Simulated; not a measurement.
# Electrostatic potential of O/Ag(100)

A slab of O/Ag(100) between vacuum on both sides (PBE, 6 × 6 k-points in the plane). The curve is the electrostatic potential energy of an electron, averaged over planes parallel to the surface; zero is the Fermi level.

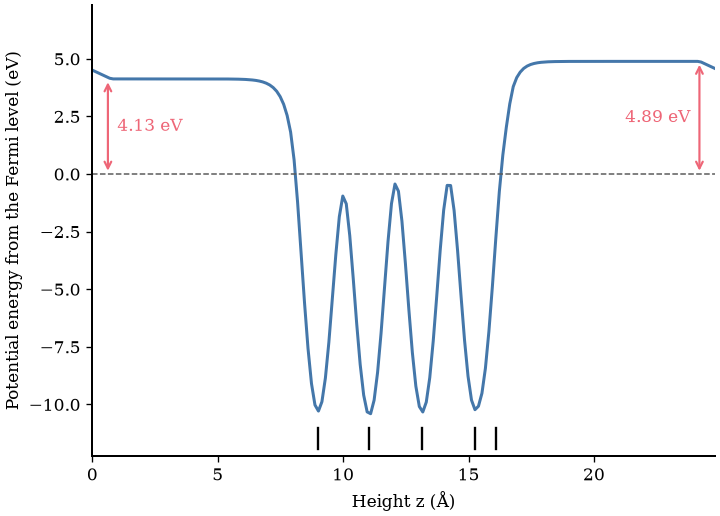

Away from the slab the potential is flat, and its height above the Fermi level is the work function: 4.89 eV on the upper face and 4.13 eV on the lower one. The difference of 0.76 eV is the step that the slab's dipole makes between its two sides. The kink at the cell's edge is the counter-step of the dipole correction. The ticks at the foot mark the five atomic layers, the adsorbate among them, 7.1 Å from the first to the last. There is one O atom to 33.5 Å² of surface. O sits on the upper face alone, in hollows; whether it would rather sit elsewhere isn't told here. The lower face is bare. Near the atoms the curve depends on how their cores are smoothed; only its flat parts count here. With so few layers the work function can still change by about a tenth of an eV as the slab grows.

Unless a measurement is named, the values are calculated.

Cost of the run (relaxation of atoms and DOS, PBE, Ag16O, 17 atoms, k-mesh 6×6×1, cutoff 420 eV): 5 min of wall time on 4 threads of Arm Neoverse N1, shared host.
